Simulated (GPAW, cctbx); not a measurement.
# Structure factors of TaSi₂ by PBE, LDA, RPBE and r²SCAN

TaSi₂, hexagonal, space group P6₂22 (No. 180), with a = 4.805 Å and c = 6.613 Å. The same cell was run with PBE, LDA, RPBE and r²SCAN in GPAW, and the bars show how far three structure factors of the conventional cell lie from those by PBE. The geometry is the one relaxed with PBE. Core electrons are frozen as in free atoms, for r²SCAN as in those by PBE.

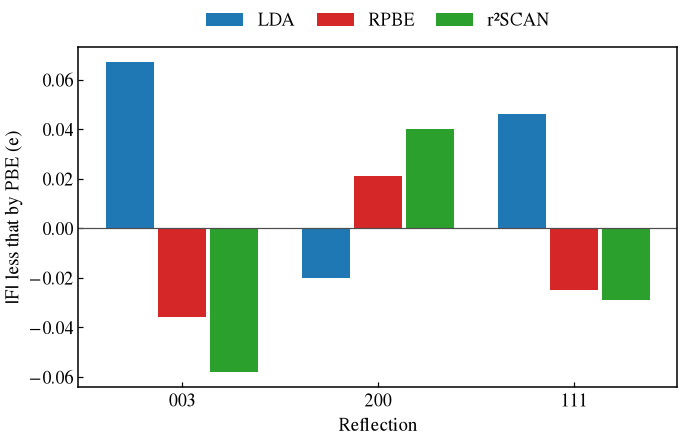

```
functional  F(003) (e)  F(200) (e)  F(111) (e)
       PBE     233.619     149.052     156.915
       LDA     233.686     149.032     156.961
      RPBE     233.583     149.073     156.890
    r²SCAN     233.561     149.092     156.886
```

The largest difference is 0.067 e, by LDA on 003. For comparison, bonding itself changes |F| of 003 by −0.783 e with PBE, so the choice of functional is a small correction to it. The run says nothing on whether this crystal structure is the stable one.

Values given without a source come from calculations.

Wall times of the underlying runs (TaSi2), on shared hosts:

| program | run | level | atoms | k-mesh | cutoff | hardware | runs | wall time |
| --- | --- | --- | --- | --- | --- | --- | --- | --- |
| GPAW | SCF and density | PBE | 9 | 6×6×4 | 450 eV | 4 MPI ranks of Arm Neoverse V2 | 1 | 29 s |
| GPAW | SCF and density | LDA | 9 | 6×6×4 | 450 eV | 4 MPI ranks of Arm Neoverse V2 | 1 | 27 s |
| cctbx | structure factors | – | – | – | – | 1 thread of Arm Neoverse V2 | 3 | 0.24 to 0.25 s each |
| GPAW | SCF and density | RPBE | 9 | 6×6×4 | 450 eV | 4 MPI ranks of Arm Neoverse V2 | 1 | 29 s |
| GPAW | SCF and density | r2SCAN | 9 | 6×6×4 | 450 eV | 4 MPI ranks of Arm Neoverse V2 | 1 | 68 s |

Each time is that of one step. Some steps read the files of earlier runs, which need not all be listed here.
